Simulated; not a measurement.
**interstitial Li in Si: molecular dynamics**

Purpose: to see whether the interstitial stays in its void or moves on. The start is relaxed first. Runs: 120 steps of 1.5 fs under a Nosé-Hoover thermostat at 1500 K; 80 steps of 1.5 fs under a Langevin thermostat at 2100 K. The host cell (diamond) has 16 atoms; the extra atom is the last.

All numbers below are computed with an electronic-structure code (DFT LDA, plane waves, PAW, scalar-relativistic, collinear spin).

### Step 1. Starting point

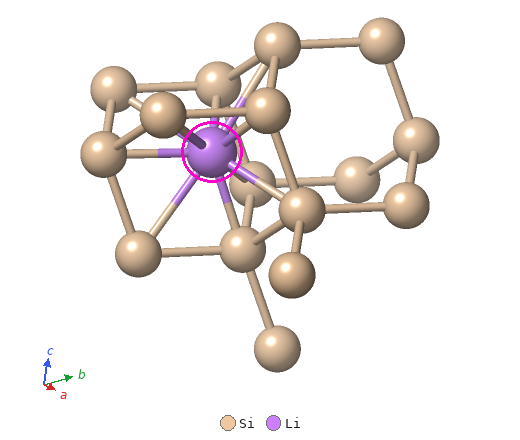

Start, viewed slightly off an axis; silicon light orange, lithium purple. Each atom of the cell is drawn once, at one copy chosen for all pictures, so bonds across the cell's faces may be missing. Ringed: Li17.

Its coordinates follow in the input file.

### Step 2. Relaxing the start

The input, input.yaml:

```yaml
crystal:
  lattice:
    - [0.0, 5.43, 5.43]
    - [5.43, 0.0, 5.43]
    - [5.43, 5.43, 0.0]
  atoms:
    - { symbol: Si, position: [0.0, 0.0, 0.0] }
    - { symbol: Si, position: [0.125, 0.125, 0.125] }
    - { symbol: Si, position: [0.0, 0.0, 0.5] }
    - { symbol: Si, position: [0.125, 0.125, 0.625] }
    - { symbol: Si, position: [0.0, 0.5, 0.0] }
    - { symbol: Si, position: [0.125, 0.625, 0.125] }
    - { symbol: Si, position: [0.0, 0.5, 0.5] }
    - { symbol: Si, position: [0.125, 0.625, 0.625] }
    - { symbol: Si, position: [0.5, 0.0, 0.0] }
    - { symbol: Si, position: [0.625, 0.125, 0.125] }
    - { symbol: Si, position: [0.5, 0.0, 0.5] }
    - { symbol: Si, position: [0.625, 0.125, 0.625] }
    - { symbol: Si, position: [0.5, 0.5, 0.0] }
    - { symbol: Si, position: [0.625, 0.625, 0.125] }
    - { symbol: Si, position: [0.5, 0.5, 0.5] }
    - { symbol: Si, position: [0.625, 0.625, 0.625] }
    - { symbol: Li, position: [0.8815618, 0.8863424, 0.8635063], spin: 1.0 }
magnetization:
  spin_polarized: true
basis:
  ecutwfc: 420.0
kpoints:
  mp_grid: { grid: [2, 2, 2] }
hamiltonian:
  xc: lda
scf:
  occupations: { method: fermi_dirac, width: 0.05 }
  lower_state_search: "off"
relax:
  f_tol: 0.08
  max_steps: 25
  adjacent_minimum: "off"
```

Command:

```bash
$ dft run input.yaml --threads 1 --pin off --max-ram 3072MiB --backend cpu --events-out ev --progress --plain --runs-dir out
```

Standard output, shortened:

```text
Warning: RAYON_NUM_THREADS=1 ignored (pool sized by the plan → 1); use --threads N
[...]
Pseudopotentials: kind: paw
Pseudopotential: Si, paw, valence charge 4, recommended cutoff 420 eV (normal), Si.paw
Pseudopotential: Li, paw, valence charge 3, recommended cutoff 420 eV (normal), Li.paw
Functional definition: SPW92
[...]
Crystal: 17 atoms, lattice volume = 320.206 Å³
Basis set: ecut = 420 eV, 6231 PW (Γ)
Bands: 51, of which v1, the nominal top of the filled ones, is band 34 counted from 1 (33 counted from 0)
Symmetry: 1 space group operations
Space group: P1 (ITA 1), of the structure as read, at distance tolerance 6.8e-5 Å
Magnetic group: BNS 1.1 (UNI 1), of the structure as read, at distance tolerance 6.8e-5 Å
k-points: 8
[...]
Starting moments: Σ|m| = 1 μB on 1 of 17 sites
[...]
WARN: the starting moments were not kept: the SCF closed with an absolute magnetisation of 2.6e-4 μB, where they sum to 1 μB in size (1 site). That is at most 0.1 of that sum. Measured as dr2_m measures the in/out step, that magnetisation stands 1.0e-9 eV from none, at or under the [...]
relax step   1: F+E_penalty+E_count = -9938.35504121 eV  Δ(F+E_penalty+E_count) = +0.000e0 eV  max|allowed force component| = 7.068e-1 eV/Å  Δτ_max = 0.0000 Å  (11 SCF iters, dr2 threshold 1.00e-4 eV, accepted)
[...]
Starting moments: Σ|m| = 1 μB on 1 of 17 sites; this step starts from the density that it was given
[...]
SCF iter   1: F=—  HF=-9938.474971 eV  |F-HF|=—  |Δ(HF+E_count)|=         —  Δρ=2.29e-3 (↑2.27e-3 ↓2.29e-3)  dr2=4.53e-2  dr2_m=1.16e-2  M=0.000 μB ∫|m|=0.007 μB  β_m=0.30  ethr=6.14e-5  ⟨swp⟩=2.1  Hψ=2706  notcnv=0  defer=112
[...]
spin=Collinear: Resta preconditioning applied to the charge; magnetization (m = ρ↑ − ρ↓) channel mixes plain (no charge-response kernel on spin).
```

### Step 3. The log goes on: start relaxed

The log, continued:

```text
SCF iter   2: F=—  HF=-9938.475433 eV  |F-HF|=—  |Δ(HF+E_count)|=   4.62e-4  Δρ=1.61e-3 (↑1.61e-3 ↓1.61e-3)  dr2=1.52e-2  dr2_m=6.14e-3  M=0.000 μB ∫|m|=0.007 μB  β_m=0.56  ethr=6.14e-5  ⟨swp⟩=1.2  Hψ=802  notcnv=0  defer=112
SCF iter   3: F=—  HF=-9938.478812 eV  |F-HF|=—  |Δ(HF+E_count)|=   3.38e-3  Δρ=2.89e-4 (↑2.89e-4 ↓2.86e-4)  dr2=2.24e-4  dr2_m=2.00e-4  M=0.000 μB ∫|m|=0.002 μB  β_m=0.69  ethr=2.26e-5  ⟨swp⟩=2.0  Hψ=1219  notcnv=0  defer=112
SCF iter   4: F=—  HF=-9938.478983 eV  |F-HF|=—  |Δ(HF+E_count)|=   1.71e-4  Δρ=2.98e-5 (↑2.98e-5 ↓2.78e-5)  dr2=2.34e-5  dr2_m=1.16e-7  M=0.000 μB ∫|m|=0.000 μB  β_m=0.83  ethr=3.34e-7  ⟨swp⟩=2.0  Hψ=1263  notcnv=0  defer=112
iter 5 did not close the SCF: its close was put off for a magnetic moment that had not settled (scf_convergence_deferred on its scf_iter line)
SCF iter   5: F=-9938.478980 eV  HF=-9938.478980 eV  |F-HF|=1.12e-7  |Δ(HF+E_count)|=   3.27e-6  Δρ=6.65e-6 (↑6.65e-6 ↓6.60e-6)  dr2=7.48e-7  dr2_m=3.35e-8  M=0.000 μB ∫|m|=0.000 μB  β_m=0.91  ethr=3.50e-8  ⟨swp⟩=3.5  Hψ=1943  notcnv=0
SCF iter   6: F=-9938.478980 eV  HF=-9938.478980 eV  |F-HF|=3.63e-8  |Δ(HF+E_count)|=   5.65e-8  Δρ=1.58e-6 (↑1.43e-6 ↓1.58e-6)  dr2=6.41e-8  dr2_m=1.19e-9  M=0.000 μB ∫|m|=0.000 μB  ethr=1.12e-9  ⟨swp⟩=1.0  Hψ=2081  notcnv=0
the starting moments were not kept: the SCF closed with an absolute magnetisation of 1.3e-5 μB, where they sum to 1 μB in size (1 site). That is at most 0.1 of that sum. Measured as dr2_m measures the in/out step, that magnetisation stands 5.5e-12 eV from none, at or under the dr2_threshold of 3.1e-5 eV: it is no larger than a step whose dr2_m would equal this threshold.
SCF 2 converged in 6 iterations: F = -9938.478980 eV  dr2 = 6.41e-8
relax step   2: F+E_penalty+E_count = -9938.47897986 eV  Δ(F+E_penalty+E_count) = -1.239e-1 eV  max|allowed force component| = 2.113e-1 eV/Å  Δτ_max = 0.0461 Å  (6 SCF iters, dr2 threshold 3.12e-5 eV, accepted)
SCF iter   1: F=—  HF=-9938.466337 eV  |F-HF|=—  |Δ(HF+E_count)|=         —  Δρ=2.87e-3 (↑2.85e-3 ↓2.87e-3)  dr2=1.15e-2  dr2_m=2.30e-2  M=-0.000 μB ∫|m|=0.011 μB  β_m=0.30  ethr=2.20e-4  ⟨swp⟩=3.9  Hψ=2033  notcnv=0  defer=112
preconditioner: auto → Resta (q_TF=auto, 2.102 Å⁻¹)  ε∞=5.4  [insulator: Δε(μ)=0.204 eV  Ē_g=7.976 eV  σ=0.050 eV  W_gap=0.65  n_scr=58 (ndim 8)  ℏωp=16.7 eV  f_vac=0.000  D(μ)=4.10/eV (n_scr^D=14)  ε∞_Penn≈5.4]
spin=Collinear: Resta preconditioning applied to the charge; magnetization (m = ρ↑ − ρ↓) channel mixes plain (no charge-response kernel on spin).
SCF iter   2: F=—  HF=-9938.479402 eV  |F-HF|=—  |Δ(HF+E_count)|=   1.31e-2  Δρ=2.06e-3 (↑2.06e-3 ↓2.06e-3)  dr2=4.26e-3  dr2_m=1.20e-2  M=-0.000 μB ∫|m|=0.008 μB  β_m=0.65  ethr=1.72e-5  ⟨swp⟩=2.0  Hψ=960  notcnv=0  defer=112
SCF iter   3: F=—  HF=-9938.493272 eV  |F-HF|=—  |Δ(HF+E_count)|=   1.39e-2  Δρ=1.37e-4 (↑1.37e-4 ↓1.36e-4)  dr2=2.03e-5  dr2_m=5.05e-5  M=0.000 μB ∫|m|=0.001 μB  β_m=0.73  ethr=6.37e-6  ⟨swp⟩=2.0  Hψ=1232  notcnv=0  defer=112
SCF iter   4: F=—  HF=-9938.493277 eV  |F-HF|=—  |Δ(HF+E_count)|=   5.30e-6  Δρ=1.20e-5 (↑1.05e-5 ↓1.20e-5)  dr2=1.61e-6  dr2_m=6.35e-8  M=0.000 μB ∫|m|=0.000 μB  β_m=0.83  ethr=3.03e-8  ⟨swp⟩=2.0  Hψ=1262  notcnv=0  defer=112
SCF iter   5: F=—  HF=-9938.493277 eV  |F-HF|=—  |Δ(HF+E_count)|=   2.62e-7  Δρ=2.89e-6 (↑2.61e-6 ↓2.89e-6)  dr2=1.10e-7  dr2_m=3.55e-9  M=0.000 μB ∫|m|=0.000 μB  β_m=0.92  ethr=2.40e-9  ⟨swp⟩=2.8  Hψ=1172  notcnv=0  defer=112
SCF iter   6: F=-9938.493277 eV  HF=-9938.493277 eV  |F-HF|=2.10e-9  |Δ(HF+E_count)|=   4.33e-9  Δρ=5.20e-7 (↑5.17e-7 ↓5.20e-7)  dr2=6.65e-9  dr2_m=2.07e-11  M=0.000 μB ∫|m|=0.000 μB  ethr=1.49e-10  ⟨swp⟩=3.7  Hψ=1977  notcnv=0
the starting moments were not kept: the SCF closed with an absolute magnetisation of 5.1e-6 μB, where they sum to 1 μB in size (1 site). That is at most 0.1 of that sum. Measured as dr2_m measures the in/out step, that magnetisation stands 5.5e-13 eV from none, at or under the dr2_threshold of 1.0e-7 eV: it is no larger than a step whose dr2_m would equal this threshold.
SCF 3 converged in 6 iterations: F = -9938.493277 eV  dr2 = 6.65e-9
relax step   3: F+E_penalty+E_count = -9938.49327713 eV  Δ(F+E_penalty+E_count) = -1.430e-2 eV  max|allowed force component| = 5.651e-2 eV/Å  Δτ_max = 0.0389 Å  (6 SCF iters, accepted)
SCF converged after 6 iterations
Magnetization: 0.0000 μB (33.5000 up, 33.5000 down)
Absolute magnetization: 0.0000 μB (∫|ρ↑−ρ↓|, with the PAW one-centre terms)
Spin contamination: 0.0000 ħ² per cell (⟨S²⟩ above its minimum at these occupations)
Per-site moments (μB) at R_I (Å): [(-7.518002263543956e-9, 0.9481951425430539), (-2.8464313872260305e-8, 0.947943900869344), (-3.0621837579940575e-8, 0.947943900869344), (6.444626142365526e-8, 0.9684021392237606), (4.190280445130571e-8, 0.9489954760000657), (-1.9016484519543277e-8, 0.9687357173594104), (1.6907919735533861e-9, 0.9608636629928534), (3.0381858452463214e-9, 0.9686808567296364), (3.775628072749498e-8, 0.9488011564613951), (-6.991097123130996e-9, 0.9686359687965779), (9.881224978155318e-9, 0.9608670312927314), (1.7029594256015213e-8, 0.9685841929777188), (-1.3021060500204518e-8, 0.9608489305889308), (-7.085344103089147e-8, 0.9689739269015284), (-8.854296982277162e-9, 0.9608556711791452), (1.2797452244057627e-8, 0.9608489305889308), (-6.376379487908447e-9, 0.9858410068108555)]
Free energy (F): -9938.493277 eV
Harris-Foulkes:  -9938.493277 eV  (|F-HF|=2.10e-9)
Internal energy: -9938.460488 eV  (E = F + TS)
E sigma→0 (E₀):  -9938.476883 eV
Entropy (-TS):   -0.032789 eV (-1.929 meV/atom)
Fermi energy:    6.844397 eV
--- Per-component energies (eV) ---
  E_band       = 2.394405
  E_kinetic    = 679.557488
  E_local      = -569.404224  (includes V_loc(G=0)·N_el)
  E_nonlocal   = 398.625650
  E_hartree    = 162.139728
  E_xc         = -890.473148
  E_vxc        = -771.963409  (∫ρ·V_xc dr)
  E_paw        = -7797.922648  (= ΣΔE_a)
  E_vpaw       = -58.700690  (= ΣTr[D̂ρ^β])
  E_aug_tail   = 0.000106  (compensation charges beyond the density's cutoff)
  E_ewald      = -1922.332733
  E_core_change = 1.349292  (= ΣΔE_core)
  E_smearing   = -0.032789  (= −TS)
  E_closure    = -0.000000  (closes the sum)
  Σ components = -9938.493277   (vs F -9938.493277, Δ=0.00e0)
--- Forces (eV/Å), atoms counted from 1 ---
  atom   1  Si    -0.02585630    -0.03176001    -0.00072488
  atom   2  Si    -0.00064155    -0.00096388     0.00380780
  atom   3  Si     0.02911188     0.02289517    -0.00427479
  atom   4  Si    -0.00122349    -0.00219284    -0.02024607
  atom   5  Si     0.00238848    -0.00862379     0.02342391
  atom   6  Si     0.00213308    -0.00339270     0.00269273
  atom   7  Si    -0.01464973     0.01428000     0.01971857
  atom   8  Si     0.00701817    -0.00372002     0.00456357
  atom   9  Si    -0.00975601     0.00322776     0.03042152
  atom  10  Si    -0.00702363     0.00156225     0.00307320
  atom  11  Si     0.01503648    -0.01532848     0.01818199
  atom  12  Si    -0.00313746     0.01070257     0.00494272
  atom  13  Si     0.01751259     0.01526001    -0.01152951
  atom  14  Si     0.00022708     0.00004105    -0.00572835
  atom  15  Si    -0.01602548    -0.01821408    -0.01191571
  atom  16  Si    -0.00029008    -0.00006703     0.00008978
  atom  17  Li     0.00517625     0.01629860    -0.05651068
  max |Σ_I F_I| component: 1.42e-5 eV/Å
--- Relaxed structure (3 steps of the walk, 3 accepted, 0 SCFs on fresh bases) ---
  F+E_penalty+E_count = -9938.49327713 eV   max|allowed force component| = 5.651e-2 eV/Å
  atoms:
    - { symbol: Si, position: [0.003153458372907809, 0.003233755542604263, 0.0029886923841295782] }
    - { symbol: Si, position: [0.12592773676823588, 0.1266923566705147, 0.12336066354264774] }
    - { symbol: Si, position: [0.0033900247021522107, 0.0034612195223326864, 0.4898703698054235] }
    - { symbol: Si, position: [0.12700982189040294, 0.12703167631443196, 0.6228451844067825] }
    - { symbol: Si, position: [0.002284553364747144, 0.4936090916912257, 0.0020284541388492783] }
    - { symbol: Si, position: [0.12668725300333344, 0.6240224214826537, 0.12647381721690104] }
    - { symbol: Si, position: [-0.0035178289326281975, 0.501406842914775, 0.5009960813247377] }
    - { symbol: Si, position: [0.12675419865330384, 0.624043298918501, 0.6225804338150496] }
    - { symbol: Si, position: [0.49276716369427676, 0.00262185041213972, 0.0022826680062240368] }
    - { symbol: Si, position: [0.6237587173353094, 0.12678522763832484, 0.12654281654676935] }
    - { symbol: Si, position: [0.5013824754504441, -0.003550924118496973, 0.5010225836428874] }
    - { symbol: Si, position: [0.6237802521844049, 0.12685226462550986, 0.6226732237215147] }
    - { symbol: Si, position: [0.501200071603377, 0.5012584473209355, -0.003445243307317103] }
    - { symbol: Si, position: [0.6234773540188389, 0.6238433542019338, 0.12630094765961108] }
    - { symbol: Si, position: [0.5012430009499246, 0.5013026111828897, 0.5009148050453485] }
    - { symbol: Si, position: [0.6249739358286375, 0.6249394904779906, 0.6250521421466584] }
    - { symbol: Li, position: [0.8772896111123327, 0.8787894152017348, 0.8710186599037835] }
```

Run time: 33 s. Hardware: 1 thread of Arm Neoverse V2, shared host; peak memory 0.63 GiB.

Step by step:

| step | energy from step 1 (eV/cell) | largest force component (eV/Å) |
| --- | --- | --- |
| 1 | 0.0000 | 0.7068 |
| 2 | -0.1239 | 0.2113 |
| 3 | -0.1382 | 0.0565 |

Step 1 is the start.

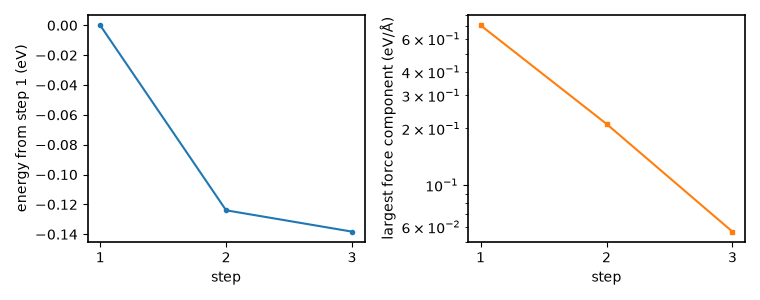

How energy and force went from step to step.

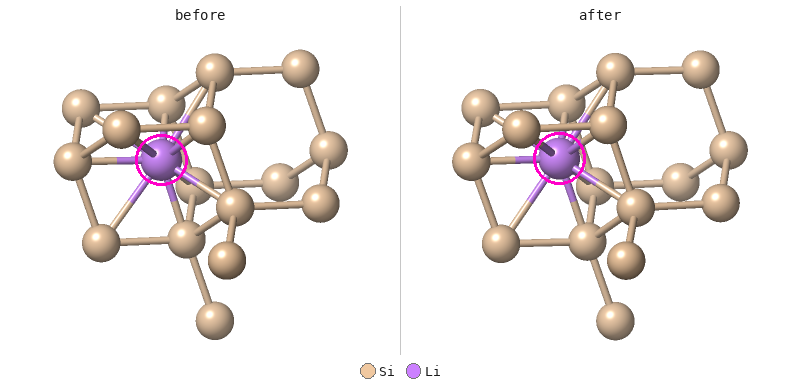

Before and after, at one scale. Each atom of the cell is drawn once, at one copy chosen for all pictures, so bonds across the cell's faces may be missing.

The atom that moved most is Li17, by 0.07 Å.

### Step 4. Run 1

120 steps of 1.5 fs under a Nosé-Hoover thermostat at 1500 K, from the relaxed start.

The input, input.yaml:

```yaml
crystal:
  lattice:
    - [0.0, 5.43, 5.43]
    - [5.43, 0.0, 5.43]
    - [5.43, 5.43, 0.0]
  atoms:
    - { symbol: Si, position: [0.00315346, 0.00323376, 0.00298869] }
    - { symbol: Si, position: [0.12592774, 0.12669236, 0.12336066] }
    - { symbol: Si, position: [0.00339002, 0.00346122, 0.48987037] }
    - { symbol: Si, position: [0.12700982, 0.12703168, 0.62284518] }
    - { symbol: Si, position: [0.00228455, 0.49360909, 0.00202845] }
    - { symbol: Si, position: [0.12668725, 0.62402242, 0.12647382] }
    - { symbol: Si, position: [-0.00351783, 0.50140684, 0.50099608] }
    - { symbol: Si, position: [0.1267542, 0.6240433, 0.62258043] }
    - { symbol: Si, position: [0.49276716, 0.00262185, 0.00228267] }
    - { symbol: Si, position: [0.62375872, 0.12678523, 0.12654282] }
    - { symbol: Si, position: [0.50138248, -0.00355092, 0.50102258] }
    - { symbol: Si, position: [0.62378025, 0.12685226, 0.62267322] }
    - { symbol: Si, position: [0.50120007, 0.50125845, -0.00344524] }
    - { symbol: Si, position: [0.62347735, 0.62384335, 0.12630095] }
    - { symbol: Si, position: [0.501243, 0.50130261, 0.50091481] }
    - { symbol: Si, position: [0.62497394, 0.62493949, 0.62505214] }
    - { symbol: Li, position: [0.87728961, 0.87878942, 0.87101866] }
magnetization:
  spin_polarized: true
basis:
  ecutwfc: 420.0
kpoints:
  mp_grid: { grid: [2, 2, 2] }
hamiltonian:
  xc: lda
scf:
  occupations: { method: fermi_dirac, width: 0.05 }
  lower_state_search: "off"
md:
  timestep: 1.5
  n_steps: 120
  ensemble: nvt_nose_hoover
  temperature: 1500.0
  initial_velocities: maxwell_boltzmann
  seed: 234402
  nose_hoover: { tau: 200.0, chain_length: 5 }
```

Command:

```bash
$ dft run input.yaml --threads 1 --pin off --max-ram 3072MiB --backend cpu --events-out ev --progress --plain --runs-dir out
```

Standard output, shortened:

```text
Warning: md: disabling space-group detection — thermal motion breaks the input geometry's symmetry, so no spatial operation reduces the k-mesh or symmetrises the density; time reversal is kept, so that k and −k are solved as one point where they differ and the mesh holds both, and exact [...]
Warning: RAYON_NUM_THREADS=1 ignored (pool sized by the plan → 1); use --threads N
[...]
Pseudopotentials: kind: paw
Pseudopotential: Si, paw, valence charge 4, recommended cutoff 420 eV (normal), Si.paw
Pseudopotential: Li, paw, valence charge 3, recommended cutoff 420 eV (normal), Li.paw
[...]
md step     8: t =    12.00 fs  T =   831.5 K  F+E_penalty+E_count = -9937.10446988 eV  E_kin = 1.719756 eV  conserved = -9935.38541427 eV  (5 SCF iters)
[...]
md step    12: t =    18.00 fs  T =   577.9 K  F+E_penalty+E_count = -9936.57719524 eV  E_kin = 1.195234 eV  conserved = -9935.38414257 eV  (5 SCF iters)
[...]
md step    14: t =    21.00 fs  T =   590.3 K  F+E_penalty+E_count = -9936.60260136 eV  E_kin = 1.220761 eV  conserved = -9935.38515473 eV  (5 SCF iters)
md step    15: t =    22.50 fs  T =   623.0 K  F+E_penalty+E_count = -9936.67025164 eV  E_kin = 1.288448 eV  conserved = -9935.38584241 eV  (5 SCF iters)
```

### Step 5. The output, continued: dynamics from the start

The log, continued, shortened:

```text
md step    16: t =    24.00 fs  T =   666.7 K  F+E_penalty+E_count = -9936.76037797 eV  E_kin = 1.378745 eV  conserved = -9935.38652915 eV  (5 SCF iters)
[...]
md step    33: t =    49.50 fs  T =   646.0 K  F+E_penalty+E_count = -9936.68623104 eV  E_kin = 1.336075 eV  conserved = -9935.38687327 eV  (6 SCF iters)
[...]
  atom   4  Si     0.99398373     0.37676407    -1.42422753
  atom   5  Si     0.80400620    -1.84173605     0.97089564
  atom   6  Si     0.85873716    -0.62337533     0.17572060
  atom   7  Si     0.41892462    -0.75507523     0.88521369
  atom   8  Si    -0.03137431     0.87706484    -1.18055446
[...]
--- MD trajectory: 120 steps, t = 0.0 → 180.0 fs ---
  final state: T = 892.5 K   F+E_penalty+E_count = -9936.59868540 eV   E_kin = 1.845746 eV
  conserved energy: peak-to-peak 7.041e-3 eV (4.142e-4 eV/atom) over 180.0 fs
```

It took 9.2 min on 1 thread of Arm Neoverse V2, shared host; peak memory 0.6 GiB.

(Continued in part 2 of 3.)
